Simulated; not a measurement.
A series of calculations on CH$_{4}$OS$_{2}$

## 1. Relaxation

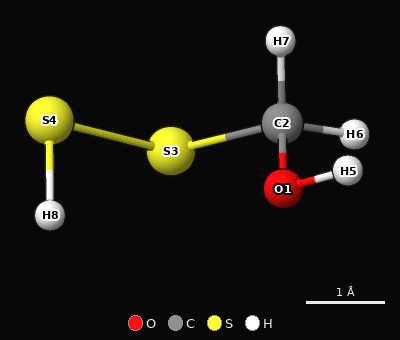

This is the input geometry for a relaxation of CH$_{4}$OS$_{2}$. Style: ball-and-stick. Shown from a free direction.

The run was meant to prepare an end point of a later path (torsion) calculation, from a guessed geometry; whether the relaxed structure still is that end point isn't judged here.

Computed with RKS BLYP/def2-SVP.

Input file:
```yaml
crystal:
  periodic: [false, false, false]
  atoms:
    - { symbol: O, position_ang: [-0.9485, 0.6535, -0.318] }
    - { symbol: C, position_ang: [0.372, 0.7183, 0.0316] }
    - { symbol: S, position_ang: [0.7628, -0.6197, 1.1601] }
    - { symbol: S, position_ang: [0.3937, -2.2796, 0.068] }
    - { symbol: H, position_ang: [-1.1312, 1.4334, -0.9591] }
    - { symbol: H, position_ang: [0.5869, 1.6906, 0.5234] }
    - { symbol: H, position_ang: [1.0184, 0.654, -0.8655] }
    - { symbol: H, position_ang: [-0.962, -2.3077, 0.3036] }
basis:
  gaussian: { orbitals: def2-SVP }
hamiltonian:
  xc: blyp
relax:
  f_tol: 0.015
  max_steps: 40
output:
  orbitals: {}
```

Launched with:
```bash
dft run input.yaml --threads 1 --pin off --max-ram 2048MiB --backend cpu --events-out ev --progress --plain --runs-dir out
```

Predict the outcome.

Answer. H5 moves most after the best rigid fit: 1.15 Å. By element the largest moves are H 1.15 Å, O 0.39 Å, S 0.38 Å, C 0.21 Å. Among the contacts that change: S3–S4 2.021 → 2.124 Å, C2–S3 1.793 → 1.896 Å, O1–H5 1.026 → 0.982 Å, O1–C2 1.368 → 1.393 Å. Among the angles between lasting bonds that change: S3–C2–H6 109.4° → 103.3°, O1–C2–S3 109.6° → 114.9°, C2–S3–S4 103.5° → 99.1°. Among other motions, groups turn about O1–C2 by about 115°. The energy falls by 0.430 eV in 22 accepted moves (24 points after the start). The largest force component goes from 2.5 to 0.0052 eV/Å. The line search rejected the trial steps at points 13, 19 of the run, counted from 0. The run took 42 s on 1 thread of Intel(R) Xeon(R) 6975P-C (Granite Rapids), on a shared host, peak memory 0.16 GiB.

The structure at the end:

```xyz
8

O    -0.9085    1.0393   -0.3195
C     0.4315    0.9173    0.0428
S     0.8329   -0.5884    1.1229
S     0.1437   -2.1239   -0.1722
H    -1.1070    0.2820   -0.9117
H     0.7073    1.7759    0.6891
H     1.1244    0.8726   -0.8271
H    -1.1321   -2.2319    0.3198
```

The end point in the same view:

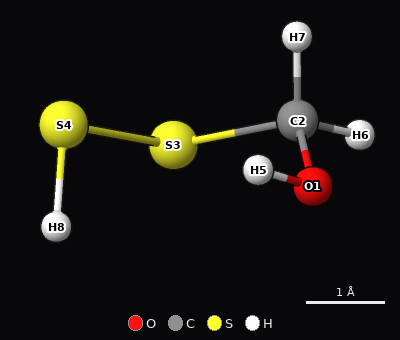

## 2. Relaxation

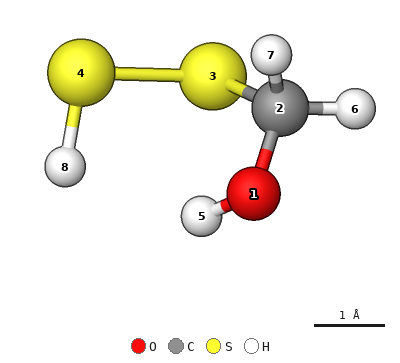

Starting structure of CH$_{4}$OS$_{2}$. A ball-and-stick model, seen at a tilt.

The run was meant to prepare an end point of a later path (torsion) calculation, from a guessed geometry; whether the relaxed structure still is that end point isn't judged here.

Theory: RKS BLYP/def2-SVP.

Input file:
```yaml
crystal:
  periodic: [false, false, false]
  atoms:
    - { symbol: O, position_ang: [-0.9485, 0.6535, -0.318] }
    - { symbol: C, position_ang: [0.372, 0.7183, 0.0316] }
    - { symbol: S, position_ang: [1.14467, 2.11339, -0.78887] }
    - { symbol: S, position_ang: [0.1344, 3.70561, -0.06196] }
    - { symbol: H, position_ang: [-1.1312, 1.4334, -0.9591] }
    - { symbol: H, position_ang: [0.88962, -0.21805, -0.26627] }
    - { symbol: H, position_ang: [0.48222, 0.81973, 1.12901] }
    - { symbol: H, position_ang: [-0.92427, 3.61523, -0.93676] }
basis:
  gaussian: { orbitals: def2-SVP }
hamiltonian:
  xc: blyp
relax:
  f_tol: 0.015
  max_steps: 40
output:
  orbitals: {}
```

Command:
```bash
dft run input.yaml --threads 1 --pin off --max-ram 2048MiB --backend cpu --events-out ev --progress --plain --runs-dir out
```

Q: Predict the outcome.

A: H5 moves most after the best rigid fit: 0.95 Å. Largest moves by element: H 0.95 Å, S 0.30 Å, O 0.16 Å, C 0.11 Å. Among the contacts that change: S3–S4 2.021 → 2.121 Å, C2–S3 1.793 → 1.877 Å, O1–H5 1.026 → 0.979 Å, O1–C2 1.368 → 1.401 Å. Among the angles between lasting bonds that change: S3–C2–H6 109.4° → 102.0°, O1–C2–S3 109.6° → 115.4°, O1–C2–H6 110.0° → 114.2°. Among other motions, groups turn about O1–C2 by about 60°. After 10 accepted moves (12 points after the start) the energy has fallen by 0.503 eV. Largest force component: 2.4 eV/Å at the start, 0.0096 eV/Å at the end. The line search rejected the trial steps at points 9, 11 of the run, counted from 0.

The structure at the end:

```xyz
8

O    -1.0831    0.6799   -0.2424
C     0.2889    0.7835    0.0214
S     1.1794    2.1709   -0.8751
S     0.3478    3.9067    0.0149
H    -1.1918    0.5161   -1.2013
H     0.8834   -0.1114   -0.2878
H     0.4080    0.9414    1.1097
H    -0.8136    3.9539   -0.7097
```

After the run, drawn alike:

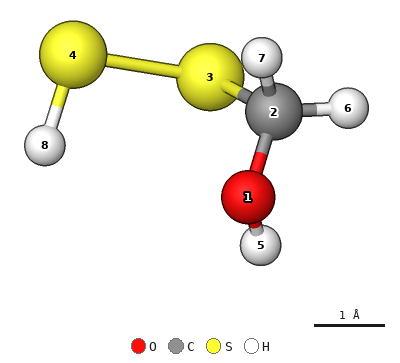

## 3. Path

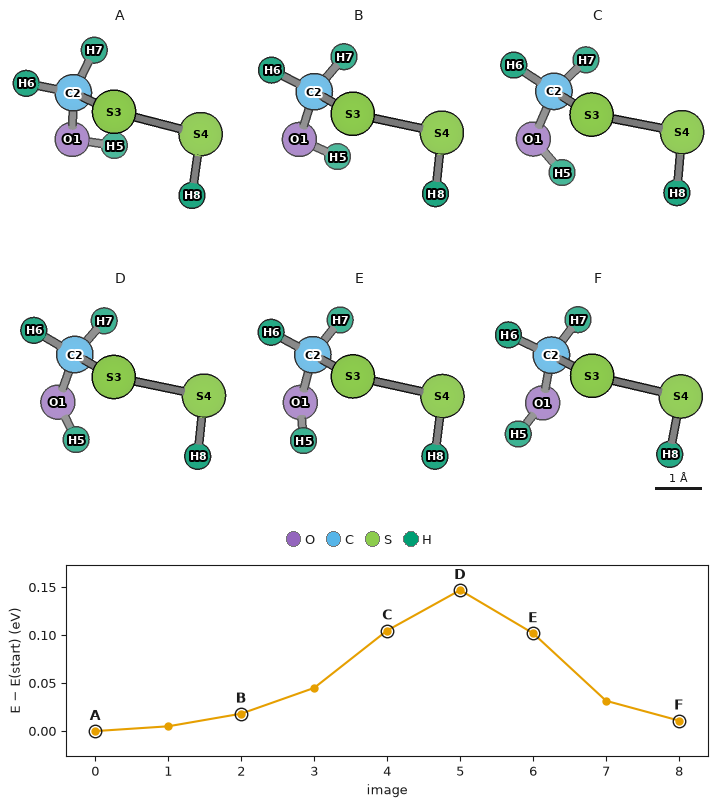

A search for the minimum-energy path of CH4OS2 by the nudged elastic band. Images are numbered from 0 (start) to 8 (end). Frames A to F are images 0, 2, 4, 5, 6, 8. The picture is a ball-and-stick view, seen from a free direction.

All numbers below come from RKS BLYP/def2-SVP. Run with 7 movable images; climbing image; force threshold 0.05 eV/Å; iteration limit 60; starting path through a guess of the saddle point.

Q: Describe the mechanism and the energy profile.

A: The highest point, image 5, lies 0.147 eV above the start and 0.136 eV above the end; the end is at +0.011 eV relative to the start. The motion is a rotation about the O1–C2 bond by about 125°. No bond forms or breaks between the ends. Bond angles that change up to the highest image, for instance: C2–S3–S4 99.1° → 103.3°, O1–C2–H7 113.5° → 111.4°. The band converged in 16 iterations. The largest component of the band force went from 200 to 0.044 eV/Å. The climbing image converged on the top of the path. Its vibrational analysis gives one imaginary mode (434i cm⁻¹), as a transition state must have.

The run took 3.4 min on 1 thread of Intel(R) Xeon(R) 6975P-C (Granite Rapids), with other jobs on the host, peak memory 0.16 GiB.
